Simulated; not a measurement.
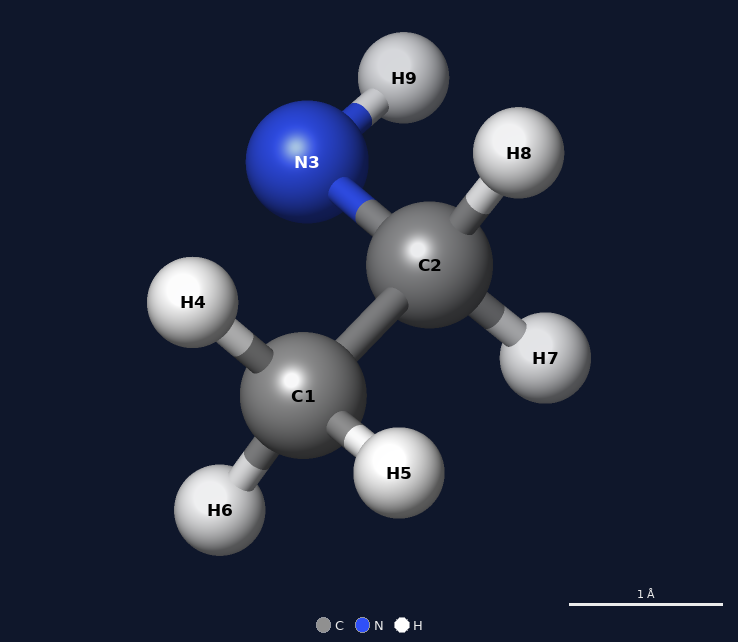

Figure made from data computed with an electronic-structure code.

The view is orthographic, and the bar gives the scale. Charge 0, doublet. Geometry: moved along internal coordinates away from the minimum.

Write Cartesian coordinates in Å in the frame of the picture: x to the right, y up, z towards the viewer, origin at the mean of the atomic positions.

```xyz
9
C2H6N
C   -0.43  -0.63   0.71
C    0.40   0.23  -0.22
N   -0.41   0.91  -1.19
H   -1.16  -0.02   1.25
H    0.20  -1.14   1.45
H   -0.98  -1.39   0.15
H    1.16  -0.38  -0.73
H    0.99   0.97   0.36
H    0.23   1.46  -1.77
```

The run behind this (9 atoms in its input) took 1.1 s of wall time on 4 threads (processor not recorded). The program was a development build.
